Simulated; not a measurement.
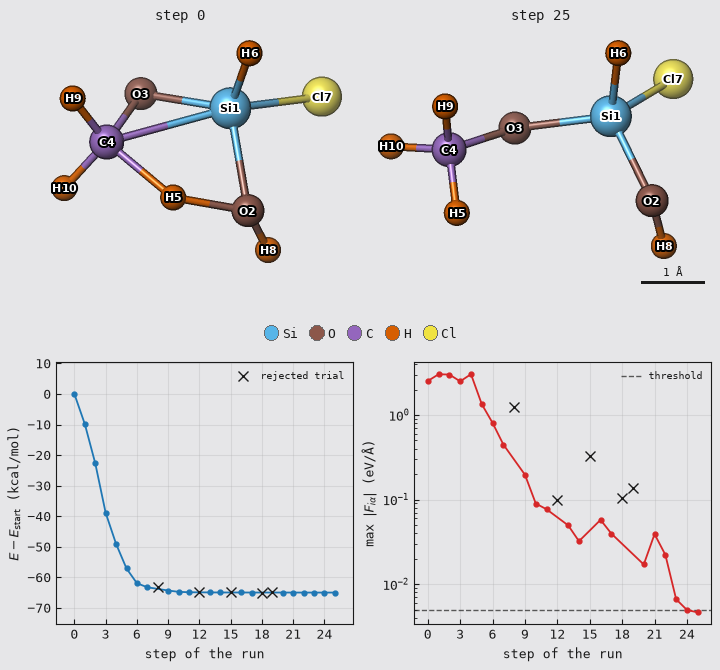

First and last geometry of a relaxation of CH₅ClO₂Si (started from a transition state, displaced along its imaginary mode), with the history of the run. The picture is a ball-and-stick view, seen at a tilt.

Method: RKS PBE0-D4/def2-TZVP.

Input file:
```yaml
crystal:
  periodic: [false, false, false]
  atoms:
    - {symbol: Si, position_ang: [-0.212479, 0.848225, 0.246435]}
    - {symbol: O, position_ang: [1.355114, 0.161781, 0.588754]}
    - {symbol: O, position_ang: [-0.984585, 0.155163, -0.997189]}
    - {symbol: C, position_ang: [-0.597054, -1.132355, -0.345468]}
    - {symbol: H, position_ang: [0.638805, -0.802543, 0.279426]}
    - {symbol: H, position_ang: [-0.956947, 0.913366, 1.513765]}
    - {symbol: Cl, position_ang: [0.341425, 2.737744, -0.296097]}
    - {symbol: H, position_ang: [2.109917, 0.470303, 0.059350]}
    - {symbol: H, position_ang: [-1.504906, -1.580734, 0.076917]}
    - {symbol: H, position_ang: [-0.189391, -1.770948, -1.125992]}
basis:
  gaussian: {orbitals: def2-TZVP}
hamiltonian: {xc: pbe0, dispersion: d4}
relax: {f_tol: 0.005, max_steps: 200}
```

Launched with:
```bash
dft run in.yaml --threads 4 --pin off --events-out ev --progress --plain --max-ram 9574MiB
```

Read the history and describe the run.

Answer. It converged. The largest move after the best rigid fit is that of H5, 1.25 Å. Largest moves by element: H 1.25 Å, O 0.73 Å, Cl 0.42 Å, Si 0.35 Å, C 0.31 Å. Some distances before and after: O2–H5 1.240 → 3.147 Å, Si1–H5 1.858 → 3.022 Å, Si1–C4 2.103 → 2.680 Å, C4–H5 1.424 → 1.094 Å. Bonds break, among them: O2–H5 (1.24 → 3.15 Å). Bond angles that change, for instance: Si1–O3–C4 84.8° → 123.6°, O2–Si1–Cl7 99.9° → 110.7°, O3–Si1–H6 116.0° → 111.8°. Among other motions, groups turn about O3–C4 by about 50°, Si1–O3 by about 20°. The energy falls by 65.0 kcal/mol in 20 accepted moves (25 points after the start). Largest force component: 2.5 eV/Å at the start, 0.0046 eV/Å at the end. The line search rejected the trial steps at points 8, 12, 15, 18, 19 of the run, counted from 0.

| step | E − E(0), kcal/mol | largest force component, eV/Å | note |
| --- | --- | --- | --- |
| 0 | 0.00 | 2.5207 |  |
| 1 | -9.83 | 3.0281 |  |
| 2 | -22.64 | 3.0046 |  |
| 3 | -38.88 | 2.4966 |  |
| 4 | -49.04 | 3.0337 |  |
| 5 | -57.08 | 1.3410 |  |
| 6 | -61.91 | 0.8054 |  |
| 7 | -63.24 | 0.4468 |  |
| 8 | -63.16 | 1.2572 | rejected |
| 9 | -64.30 | 0.1963 |  |
| 10 | -64.72 | 0.0898 |  |
| 11 | -64.86 | 0.0768 |  |
| 12 | -64.86 | 0.0993 | rejected |
| 13 | -64.91 | 0.0496 |  |
| 14 | -64.93 | 0.0322 |  |
| 15 | -64.81 | 0.3270 | rejected |
| 16 | -64.94 | 0.0576 |  |
| 17 | -64.95 | 0.0396 |  |
| 18 | -64.95 | 0.1040 | rejected |
| 19 | -64.92 | 0.1366 | rejected |
| 20 | -64.95 | 0.0171 |  |
| 21 | -64.96 | 0.0390 |  |
| 22 | -64.96 | 0.0223 |  |
| 23 | -64.96 | 0.0066 |  |
| 24 | -64.96 | 0.0050 |  |
| 25 | -64.96 | 0.0046 |  |

The PBE0-D4/def2-TZVP run behind this (10 atoms in its input) needed 86 s of wall time on 4 threads of Arm Neoverse V1. The host was shared with other jobs. The program was a development build.
